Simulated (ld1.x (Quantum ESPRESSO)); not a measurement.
# A PAW potential for Mn, from input to tests

Aim: build the potential from the settings below, then test how well it stands in for the atom: other configurations, scattering, ghost states and the plane-wave cutoff that it needs.

Program: ld1.x (Quantum ESPRESSO) 7.5. Reference atom: LDA (PZ), scalar-relativistic, spherical and spin-unpolarised. All values are calculated.

### 1 The design

Typed settings, in words:

* element: manganese (Mn, Z = 25)
* type: PAW
* frozen core: [Ne] 3s2
* valence charge: 13
* reference configuration: 3p6 3d5 4s1.5 4p0 (charge +0.5)
* partial waves: 4s (bound): rcut 2.00, rcutus 2.70 bohr; 4s channel at 1.45 Ry: rcut 2.00, rcutus 2.70 bohr; 3p (bound): rcut 1.30, rcutus 1.55 bohr; 4p (bound, empty): rcut 1.30, rcutus 1.55 bohr; 3d (bound): rcut 1.75, rcutus 2.05 bohr; 3d channel at 3.3 Ry: rcut 1.75, rcutus 2.05 bohr
* local potential: all-electron potential smoothed inside 1.20 bohr (lloc = -1)
* core correction: not asked for
* augmentation charge: BESSEL, radius 1.50 bohr

An earlier all-electron run gives the scale for the radii.

All-electron outer shells of the reference configuration (LDA (PZ), scalar-relativistic, ld1.x):

```tsv
shell	level (eV)	outermost node (bohr)	outermost maximum (bohr)
2p	-633.69	–	0.19
3s	-89.37	0.34	0.74
3p	-58.45	0.31	0.75
3d	-10.93	–	0.75
4s	-8.62	1.05	2.41
4p	-4.29	1.15	3.10
```

### 2 Generating the potential

Mn.in

```
 &input
   title='Mn', zed=25., rel=1, dft='PZ', iswitch=3,
   config='[Ar] 3d5 4s1.5 4p0',
   nld=3, rlderiv=2.95, eminld=-6.0, emaxld=5.0, deld=0.02
 /
 &inputp
   pseudotype=3, lpaw=.true., tm=.true., lloc=-1, rcloc=1.20,
   nlcc=.false.,
   which_augfun='BESSEL', rmatch_augfun=1.50,
   file_pseudopw='Mn.UPF', file_wfcaegen='ae.wfc', file_wfcncgen='nc.wfc', file_beta='beta', file_chi='chi', file_wfcusgen='us.wfc'
 /
6
4S  1  0   1.50   0.00  2.00  2.70  0.0
4S  1  0   0.00   1.45  2.00  2.70  0.0
3P  2  1   6.00   0.00  1.30  1.55  0.0
4P  3  1   0.00   0.00  1.30  1.55  0.0
3D  3  2   5.00   0.00  1.75  2.05  0.0
3D  3  2   0.00   3.30  1.75  2.05  0.0
 &test
   configts(1)='3p6 3d5 4s1.5 4p0'
 /
```

On the command line:

```
$ ld1.x < Mn.in > Mn.out
```

What the program wrote to Mn.out (without the banner and most projector matrices):

```text
     Program LD1 v.7.5
     --------------------------- All-electron run ----------------------------

     Mn
     scalar relativistic calculation

     atomic number is 25.00
     dft =PZ   lsd =0 sic =0 latt =0  beta=0.20 tr2=1.0E-14
     Exchange-correlation= PZ
                           (   1   1   0   0   0   0   0)
     mesh =1187 r(mesh) = 100.09544 a.u. xmin = -7.00 dx = 0.01250
     1 Ry =  13.60569312 eV, c = 137.03599908

     n l     nl                  e(Ry)          e(Ha)          e(eV)
     1 0     1S 1( 2.00)      -471.7595      -235.8797     -6418.6148
     2 0     2S 1( 2.00)       -54.8389       -27.4194      -746.1206
     2 1     2P 1( 6.00)       -46.5755       -23.2877      -633.6918
     3 0     3S 1( 2.00)        -6.5683        -3.2842       -89.3669
     3 1     3P 1( 6.00)        -4.2963        -2.1482       -58.4542
     3 2     3D 1( 5.00)        -0.8035        -0.4018       -10.9326
     4 0     4S 1( 1.50)        -0.6333        -0.3167        -8.6168
     4 1     4P 1( 0.00)        -0.3156        -0.1578        -4.2943

     final scf error:  8.5E-15 reached in  33 iterations

     Etot =   -2312.021247 Ry,   -1156.010623 Ha,  -31456.651576 eV

     Ekin =    2336.423428 Ry,    1168.211714 Ha,   31788.660171 eV
     Encl =   -5516.805118 Ry,   -2758.402559 Ha,  -75059.957461 eV
     Eh   =     967.616784 Ry,     483.808392 Ha,   13165.097030 eV
     Exc  =     -99.256341 Ry,     -49.628170 Ha,   -1350.451316 eV

     normalization and overlap integrals

     s(1S/1S) =  1.000000  <r> =   0.0610  <r2> =    0.0050  r(max) =   0.0400
     s(2S/2S) =  1.000000  <r> =   0.2801  <r2> =    0.0927  r(max) =   0.2331
     s(2P/2P) =  1.000000  <r> =   0.2474  <r2> =    0.0753  r(max) =   0.1885
     s(3S/3S) =  1.000000  <r> =   0.8534  <r2> =    0.8416  r(max) =   0.7361
     s(3P/3P) =  1.000000  <r> =   0.9055  <r2> =    0.9687  r(max) =   0.7547
     s(3D/3D) =  1.000000  <r> =   1.2055  <r2> =    1.9426  r(max) =   0.7547
     s(4S/4S) =  1.000000  <r> =   2.9110  <r2> =    9.7432  r(max) =   2.4136
     s(4P/4P) =  1.000000  <r> =   3.8089  <r2> =   16.8745  r(max) =   3.0991

     ------------------------ End of All-electron run ------------------------

     --------------------- Generating PAW atomic setup --------------------

      Generating local potential from pseudized AE potential:
      Matching radius rcloc =   1.2000

      Local pseudo, rcloc= 1.199 Estimated cut-off energy=    17.04 Ry

      Computing core charge for PAW:

       r > 0.42 : true rho core
       r < 0.42 : rho core = a sin(br)/r    a=  36.32  b=   6.09

      Integrated core pseudo-charge :   5.25
      Wfc-us  4S rcutus= 2.667  Estimated cut-off energy=     6.43 Ry
      Wfc-us  4S rcutus= 2.667  Estimated cut-off energy=    12.02 Ry
      Wfc-us  3P rcutus= 1.539  Estimated cut-off energy=    35.72 Ry
      Wfc-us  4P rcutus= 1.539  Estimated cut-off energy=    67.32 Ry
      Wfc-us  3D rcutus= 2.026  Estimated cut-off energy=    28.60 Ry
      Wfc-us  3D rcutus= 2.026  Estimated cut-off energy=    27.64 Ry

     Required augmentation: BESSEL   radius:    1.500000
     Suggested rho cutoff for augmentation:  44.07 Ry

     Estimated PAW energy = -224.491845 Ryd

     The PAW screened D coefficients
     1.48311     1.63025     0.00000     0.00000     0.00000     0.00000
     1.63025     1.87390     0.00000     0.00000     0.00000     0.00000
     0.00000     0.00000    -1.80532     0.43031     0.00000     0.00000
     0.00000     0.00000     0.43031     0.00294     0.00000     0.00000
     0.00000     0.00000     0.00000     0.00000    -0.99240     0.14093
     0.00000     0.00000     0.00000     0.00000     0.14093     0.55264

     The PAW descreened D coefficients (US)
    -1.30930    -1.18203     0.00000     0.00000     0.00000     0.00000
    -1.18203    -1.00164     0.00000     0.00000     0.00000     0.00000
     0.00000     0.00000     1.84390    -0.46735     0.00000     0.00000
     0.00000     0.00000    -0.46735    -0.88992     0.00000     0.00000
     0.00000     0.00000     0.00000     0.00000     6.01656     3.12438
     0.00000     0.00000     0.00000     0.00000     3.12438     1.16424

     ------------------- End of pseudopotential generation -------------------

     [... the all-electron block is printed once more ...]


     Computing logarithmic derivative in   2.96653
     Computing logarithmic derivative in   2.96653
     Computing the partial wave expansion
     R is outside the sphere for l=    0 j= 0.00
     R is outside the sphere for l=    0 j= 0.00
     R is outside the sphere for l=    1 j= 0.00
     R is outside the sphere for l=    1 j= 0.00
     R is outside the sphere for l=    2 j= 0.00
     R is outside the sphere for l=    2 j= 0.00

     ---------------------- Testing the pseudopotential ----------------------

     Mn
     scalar relativistic calculation

     atomic number is 25.00   valence charge is 13.00
     dft = SLA  PZ   NOGX NOGC   lsd =0 sic =0 latt =0  beta=0.20 tr2=1.0E-14
     mesh =1187 r(mesh) = 100.09544 xmin = -7.00 dx = 0.01250

     n l     nl             e AE (Ry)        e PS (Ry)    De AE-PS (Ry)
     2 1     3P   1( 6.00)       -4.29630       -4.29630        0.00000
     3 2     3D   1( 5.00)       -0.80353       -0.80353       -0.00000
     1 0     4S   1( 1.50)       -0.63332       -0.63333        0.00000
     3 1     4P   1( 0.00)       -0.31563       -0.31562       -0.00000

     eps = 2.1E-15  iter =  4

     Etot =   -2312.021247 Ry,   -1156.010623 Ha,  -31456.651576 eV
     Etotps =  -224.491825 Ry,    -112.245912 Ha,   -3054.366877 eV

     Ekin =     190.666143 Ry,      95.333071 Ha,    2594.145028 eV
     Encl =    -437.611166 Ry,    -218.805583 Ha,   -5954.003236 eV
     Ehrt =     121.709527 Ry,      60.854763 Ha,    1655.942468 eV
     Ecxc =     -99.256328 Ry,     -49.628164 Ha,   -1350.451137 eV

     ---------------------- End of pseudopotential test ----------------------
```

Run time: 1.9 s. Hardware: 1 thread, shared host. This counts the later configuration tests of the new file too.

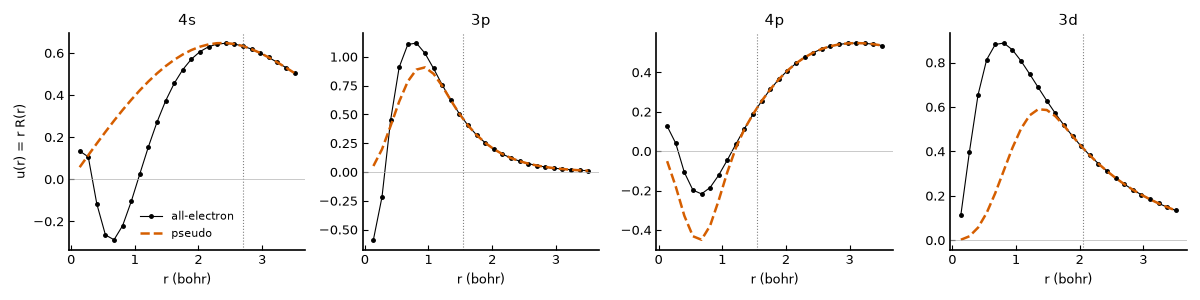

All-electron and pseudo partial waves (4s, 3p, 4p, 3d), with the matching radii dotted. The curves join 26 sampled radii, too few to resolve the innermost nodes.

### 3 Configuration tests

Mn.test.in

```
 &input
   title='Mn', zed=25., rel=1, dft='PZ', iswitch=2,
   config='[Ar] 3d5 4s1.5 4p0'
 /
 &test
   file_pseudo='Mn.UPF', nconf=10,
   configts(1)='3p6 3d5 4s1.5 4p0',
   configts(2)='3p6 3d5 4s2 4p0',
   configts(3)='3p6 3d5 4s1 4p0',
   configts(4)='3p6 3d5 4s0 4p0',
   configts(5)='3p5 3d5 4s2 4p0',
   configts(6)='3p6 3d4 4s2 4p0',
   configts(7)='3p6 3d3 4s0 4p0',
   configts(8)='3p6 3d4 4s2 4p1',
   configts(9)='3p6 3d5 4s1.5 4p0', lsdts(9)=1,
   configts(10)='3p6 3d5 4s2 4p0', lsdts(10)=1
 /
```

On the command line:

```
$ ld1.x < Mn.test.in > Mn.test.out
```

Mn.test.out, the pseudopotential blocks, each with the warnings that came before it:

```text
     ---------------------- Testing the pseudopotential ----------------------

     Mn
     scalar relativistic calculation

     atomic number is 25.00   valence charge is 13.00
     dft =SLA  PZ   NOGX NOGC   lsd =0 sic =0 latt =0  beta=0.20 tr2=1.0E-14
     mesh =1187 r(mesh) = 100.09544 xmin = -7.00 dx = 0.01250

     n l     nl             e AE (Ry)        e PS (Ry)    De AE-PS (Ry)
     2 1     3P   1( 6.00)       -4.29630       -4.29630        0.00000
     3 2     3D   1( 5.00)       -0.80353       -0.80353       -0.00000
     1 0     4S   1( 1.50)       -0.63332       -0.63333        0.00000
     3 1     4P   1( 0.00)       -0.31563       -0.31562       -0.00000

     eps = 2.1E-15  iter =  4

     Etot =   -2312.021247 Ry,   -1156.010623 Ha,  -31456.651577 eV
     Etotps =  -224.491825 Ry,    -112.245912 Ha,   -3054.366877 eV

     Ekin =     190.666143 Ry,      95.333071 Ha,    2594.145028 eV
     Encl =    -437.611166 Ry,    -218.805583 Ha,   -5954.003236 eV
     Ehrt =     121.709527 Ry,      60.854763 Ha,    1655.942468 eV
     Ecxc =     -99.256328 Ry,     -49.628164 Ha,   -1350.451137 eV

     ---------------------- End of pseudopotential test ----------------------

     ---------------------- Testing the pseudopotential ----------------------

     Mn
     [...]
     n l     nl             e AE (Ry)        e PS (Ry)    De AE-PS (Ry)
     2 1     3P   1( 6.00)       -4.00465       -4.00349       -0.00116
     3 2     3D   1( 5.00)       -0.51502       -0.51527        0.00026
     1 0     4S   1( 2.00)       -0.38878       -0.38826       -0.00052
     3 1     4P   1( 0.00)       -0.10838       -0.10905        0.00067

     eps = 2.6E-15  iter = 11

     Etot =   -2312.275944 Ry,   -1156.137972 Ha,  -31460.116915 eV
     Etotps =  -224.746384 Ry,    -112.373192 Ha,   -3057.830325 eV
     dEtot_ae =      -0.254698 Ry
     dEtot_ps =      -0.254559 Ry,   Delta E=      -0.000139 Ry

     [...]
     ---------------------- End of pseudopotential test ----------------------

     ---------------------- Testing the pseudopotential ----------------------

     Mn
     [...]
     n l     nl             e AE (Ry)        e PS (Ry)    De AE-PS (Ry)
     2 1     3P   1( 6.00)       -4.61552       -4.61814        0.00261
     3 2     3D   1( 5.00)       -1.11813       -1.11883        0.00070
     1 0     4S   1( 1.00)       -0.89453       -0.89596        0.00143
     3 1     4P   1( 0.00)       -0.54353       -0.54260       -0.00093

     eps = 7.1E-15  iter = 11

     Etot =   -2311.639903 Ry,   -1155.819951 Ha,  -31451.463127 eV
     Etotps =  -224.110133 Ry,    -112.055067 Ha,   -3049.173697 eV
     dEtot_ae =       0.381344 Ry
     dEtot_ps =       0.381692 Ry,   Delta E=      -0.000348 Ry

     [...]
     ---------------------- End of pseudopotential test ----------------------

     ---------------------- Testing the pseudopotential ----------------------

     Mn
     [...]
     n l     nl             e AE (Ry)        e PS (Ry)    De AE-PS (Ry)
     2 1     3P   1( 6.00)       -5.32127       -5.33467        0.01340  !
     3 2     3D   1( 5.00)       -1.80947       -1.81627        0.00680  !
     1 0     4S   1( 0.00)       -1.43943       -1.44688        0.00745  !
     3 1     4P   1( 0.00)       -1.02222       -1.01901       -0.00321

     eps = 2.6E-15  iter = 12

     Etot =   -2310.472970 Ry,   -1155.236485 Ha,  -31435.586200 eV
     Etotps =  -222.939005 Ry,    -111.469502 Ha,   -3033.239681 eV
     dEtot_ae =       1.548277 Ry
     dEtot_ps =       1.552820 Ry,   Delta E=      -0.004544 Ry

     [...]
     ---------------------- End of pseudopotential test ----------------------

     ---------------------- Testing the pseudopotential ----------------------

     Mn
     [...]
     n l     nl             e AE (Ry)        e PS (Ry)    De AE-PS (Ry)
     2 1     3P   1( 5.00)       -5.13875       -5.15119        0.01245  !
     3 2     3D   1( 5.00)       -1.56801       -1.57476        0.00676  !
     1 0     4S   1( 2.00)       -1.02330       -1.02746        0.00416
     3 1     4P   1( 0.00)       -0.63085       -0.65429        0.02345  !

     eps = 9.5E-15  iter = 15

     Etot =   -2307.726771 Ry,   -1153.863385 Ha,  -31398.222257 eV
     Etotps =  -220.191276 Ry,    -110.095638 Ha,   -2995.854932 eV
     dEtot_ae =       4.294476 Ry
     dEtot_ps =       4.300549 Ry,   Delta E=      -0.006073 Ry

     [...]
     ---------------------- End of pseudopotential test ----------------------

     ---------------------- Testing the pseudopotential ----------------------

     Mn
     [...]
     n l     nl             e AE (Ry)        e PS (Ry)    De AE-PS (Ry)
     2 1     3P   1( 6.00)       -5.06006       -5.06420        0.00414
     3 2     3D   1( 4.00)       -1.50683       -1.51033        0.00349
     1 0     4S   1( 2.00)       -1.01395       -1.01389       -0.00006
     3 1     4P   1( 0.00)       -0.62595       -0.65027        0.02432  !

     eps = 4.0E-15  iter = 21

     Etot =   -2311.287555 Ry,   -1155.643777 Ha,  -31446.669192 eV
     Etotps =  -223.756836 Ry,    -111.878418 Ha,   -3044.366848 eV
     dEtot_ae =       0.733692 Ry
     dEtot_ps =       0.734989 Ry,   Delta E=      -0.001297 Ry

     [...]
     ---------------------- End of pseudopotential test ----------------------

     Warning: n=3, l=1 expected 1 nodes, found 2
     ---------------------- Testing the pseudopotential ----------------------

     Mn
     [...]
     n l     nl             e AE (Ry)        e PS (Ry)    De AE-PS (Ry)
     2 1     3P   1( 6.00)       -8.12688       -8.23725        0.11038  !
     3 2     3D   1( 3.00)       -4.48357       -4.58588        0.10231  !
     1 0     4S   1( 0.00)       -3.09608       -3.15988        0.06380  !
     3 1     4P   1( 0.00)       -2.51484       -2.79411        0.27927  !

     eps = 1.1E-15  iter =  9

     Etot =   -2304.309988 Ry,   -1152.154994 Ha,  -31351.734552 eV
     Etotps =  -216.693497 Ry,    -108.346748 Ha,   -2948.265216 eV
     dEtot_ae =       7.711259 Ry
     dEtot_ps =       7.798328 Ry,   Delta E=      -0.087069 Ry

     [...]
     ---------------------- End of pseudopotential test ----------------------

     ---------------------- Testing the pseudopotential ----------------------

     Mn
     [...]
     n l     nl             e AE (Ry)        e PS (Ry)    De AE-PS (Ry)
     2 1     3P   1( 6.00)       -4.52241       -4.49945       -0.02295  !
     3 2     3D   1( 4.00)       -0.97235       -0.94694       -0.02541  !
     1 0     4S   1( 2.00)       -0.54006       -0.53785       -0.00222
     3 1     4P   1( 1.00)       -0.20097       -0.20098        0.00001

     eps = 7.5E-15  iter = 20

     Etot =   -2311.693859 Ry,   -1155.846929 Ha,  -31452.197240 eV
     Etotps =  -224.172071 Ry,    -112.086035 Ha,   -3050.016401 eV
     dEtot_ae =       0.327388 Ry
     dEtot_ps =       0.319754 Ry,   Delta E=       0.007634 Ry

     [...]
     ---------------------- End of pseudopotential test ----------------------

     ---------------------- Testing the pseudopotential ----------------------

     Mn
     [...]
     n l     nl             e AE (Ry)        e PS (Ry)    De AE-PS (Ry)
     2 1     3P   1( 3.00)       -4.39628       -4.39488       -0.00141
     3 2     3D   1( 5.00)       -0.89671       -0.89602       -0.00069
     1 0     4S   1( 1.00)       -0.67086       -0.67082       -0.00004
     3 1     4P   1( 0.00)       -0.33829       -0.34012        0.00183
     2 1     3P   2( 3.00)       -4.04849       -4.04774       -0.00075
     3 2     3D   2( 0.00)       -0.58658       -0.58703        0.00045
     1 0     4S   2( 0.50)       -0.56059       -0.55955       -0.00104
     3 1     4P   2( 0.00)       -0.27547       -0.29986        0.02439  !

     eps = 5.8E-15  iter = 15

     Etot =   -2312.421530 Ry,   -1156.210765 Ha,  -31462.097705 eV
     Etotps =  -224.890933 Ry,    -112.445466 Ha,   -3059.797020 eV
     dEtot_ae =      -0.400283 Ry
     dEtot_ps =      -0.399108 Ry,   Delta E=      -0.001175 Ry

     [...]
     ---------------------- End of pseudopotential test ----------------------

     ---------------------- Testing the pseudopotential ----------------------

     Mn
     [...]
     n l     nl             e AE (Ry)        e PS (Ry)    De AE-PS (Ry)
     2 1     3P   1( 3.00)       -4.10465       -4.10230       -0.00235
     3 2     3D   1( 5.00)       -0.60666       -0.60642       -0.00025
     1 0     4S   1( 1.00)       -0.41688       -0.41672       -0.00017
     3 1     4P   1( 0.00)       -0.12129       -0.12319        0.00190
     2 1     3P   2( 3.00)       -3.76223       -3.76090       -0.00132
     3 2     3D   2( 0.00)       -0.31114       -0.31231        0.00117
     1 0     4S   2( 1.00)       -0.34425       -0.34315       -0.00110
     3 1     4P   2( 0.00)       -0.09306       -0.12097        0.02792  !

     eps = 8.0E-15  iter = 21

     Etot =   -2312.647418 Ry,   -1156.323709 Ha,  -31465.171075 eV
     Etotps =  -225.116281 Ry,    -112.558140 Ha,   -3062.863035 eV
     dEtot_ae =      -0.626172 Ry
     dEtot_ps =      -0.624456 Ry,   Delta E=      -0.001715 Ry

     [...]
     ---------------------- End of pseudopotential test ----------------------
```

Energies count from the reference configuration 3p6 3d5 4s1.5 4p0; the error is all-electron less pseudo. Spin-polarised rows fill open shells by Hund's rule and count from the unpolarised reference. A star marks tests that logged a warning.

```csv
valence configuration,charge,ΔE all-electron (eV),error AE − PS (meV)
3p6 3d5 4s2 4p0,0,-3.465,-1.9
3p6 3d5 4s1 4p0,+1,5.188,-4.7
3p6 3d5 4s0 4p0,+2,21.065,-62
3p5 3d5 4s2 4p0,+1,58.429,-83
3p6 3d4 4s2 4p0,+1,9.982,-18
3p6 3d3 4s0 4p0 *,+4,104.917,-1185
3p6 3d4 4s2 4p1,0,4.454,+104
3p6 3d5 4s1.5 4p0 (spin-polarised),+0.5,-5.446,-16
3p6 3d5 4s2 4p0 (spin-polarised),0,-8.520,-23
```

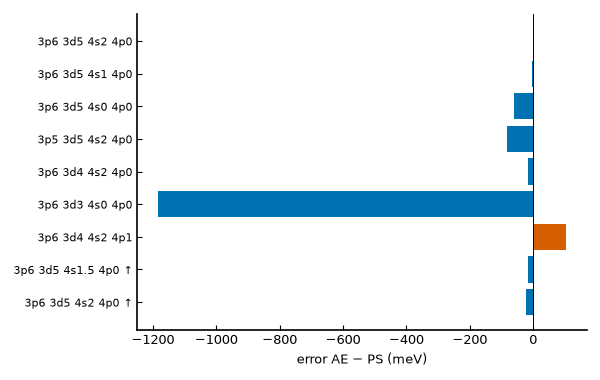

Error of the potential in each test configuration; ↑ marks spin-polarised tests.

### 4 Logarithmic derivatives

Taken from the files of the generation run. The phase is arctan(r·u′/u) with u = r·R, unwrapped, with energies in Ry. A pole is an energy at which the radial function vanishes at the test radius. The pseudo phase is shifted by a multiple of π to meet the all-electron one at the reference energy. Levels narrower than the energy grid can be missing from the poles. Left out: p, where the overlap operator is not positive , so their phases aren't trusted. The last column is the largest difference on the grid between −1 and +1 Ry.

| channel | radius (bohr) | reference (Ry) | poles AE | poles PS | window around the reference with phases within 0.05 rad (Ry) | largest difference near zero (rad) |
| --- | --- | --- | --- | --- | --- | --- |
| s | 2.97 | -0.63 | 0.53 | 0.53 | the whole range | 0.000 |
| d | 2.97 | -0.80 | -0.72, 2.81 | -0.72, 2.81 | the whole range | 0.006 |

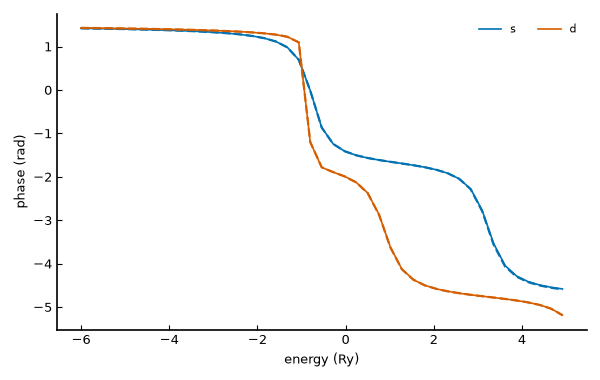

Phases by channel: all-electron solid, pseudo dashed.

### 5 Cutoff and ghost test in a Bessel basis

This step uses the generator's waves and projectors in a separate script. Basis: spherical Bessel functions vanishing at 20 bohr, q² up to the cutoff; potential fixed at the reference.

No cutoffs are read. The overlap operator is not positive in p (lowest eigenvalue -26.118), so the test is not defined there. Ghost test: ghost state, bound below the all-electron valence or empty levels of the same l: s at -210.4 eV (p not tested).

### 6 Outcome

```
                                                quantity                                                        value
                                                 cutoffs                                               not determined
                                            bound ghosts                                              s at -210.37 eV
         largest test error (AE − PS), unpolarised tests  -1185 meV, for 3p6 3d3 4s0 4p0 (this test logged a warning)
largest phase difference near zero energy, channels read                                                    0.006 rad
         lowest eigenvalue of the overlap (Bessel basis)                                                  -26.118 (p)
```

What this shows: It has a bound ghost (s), a state that the atom doesn't have, and that rules the file out. The overlap operator is not positive definite in p, so a plane-wave run would break down once the basis is large enough. The worst unpolarised test, 3p6 3d3 4s0 4p0, is off by 1185 meV on 104.9 eV; by total energies transferability rates as poor. That test lies far up in energy; among those under 40 eV, nearer to bonding, the largest error is 104 meV. No cutoffs are read. Near zero energy the phases of the channels with partial waves that could be evaluated agree within 0.006 rad. These are tests on the free atom; a crystal test is still owed.
